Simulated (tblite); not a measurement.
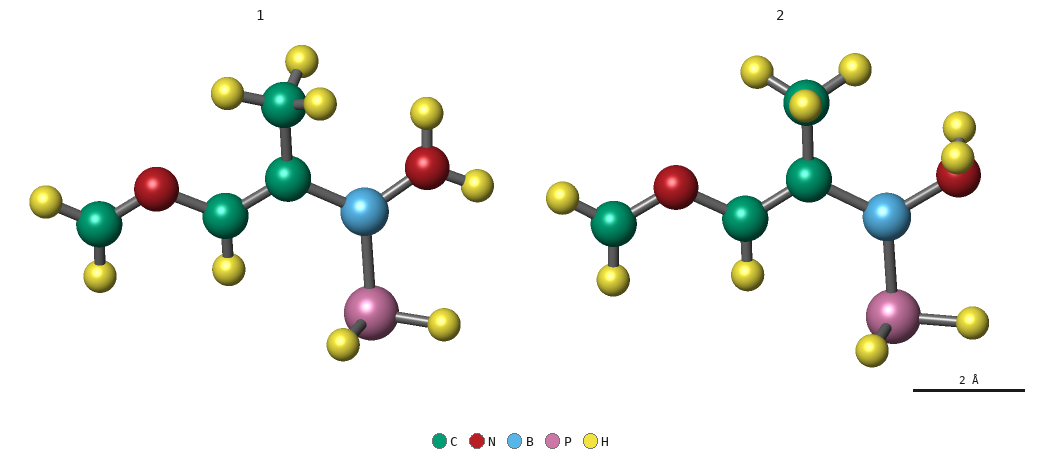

Two geometries of C₄H₁₀BN₂P, drawn at one scale. One is the start of a relaxation, the other its converged end. Style: ball-and-stick. Shown at a tilt.

Theory: GFN2-xTB geometry optimisation, gas phase (tblite). 

Which geometry has the lower energy?

Answer. Structure 1 is the relaxed one. Over 157 geometry steps the energy falls by 1.379 eV. An H atom moves most after the best rigid fit: 1.29 Å. By element the largest moves are H 1.29 Å, N 0.34 Å, C 0.29 Å, P 0.19 Å, B 0.12 Å. Near-neighbour distances that change, for instance: B–N 1.524 → 1.384 Å, H–P 1.458 → 1.383 Å, C–N 1.312 → 1.261 Å, C–N 1.420 → 1.373 Å. Among the angles between lasting bonds that change: B–N–H 108.1° → 123.8°, B–N–H 108.0° → 123.4°, H–N–H 108.0° → 112.8°. Groups turn about C–C by about 40°.

Timing: the GFN2-xTB geometry optimisation behind this (18 atoms in its input) took 1.9 s of wall time on one thread of Arm Neoverse N1, with a peak memory of 0.18 GiB. The host was shared with other jobs.
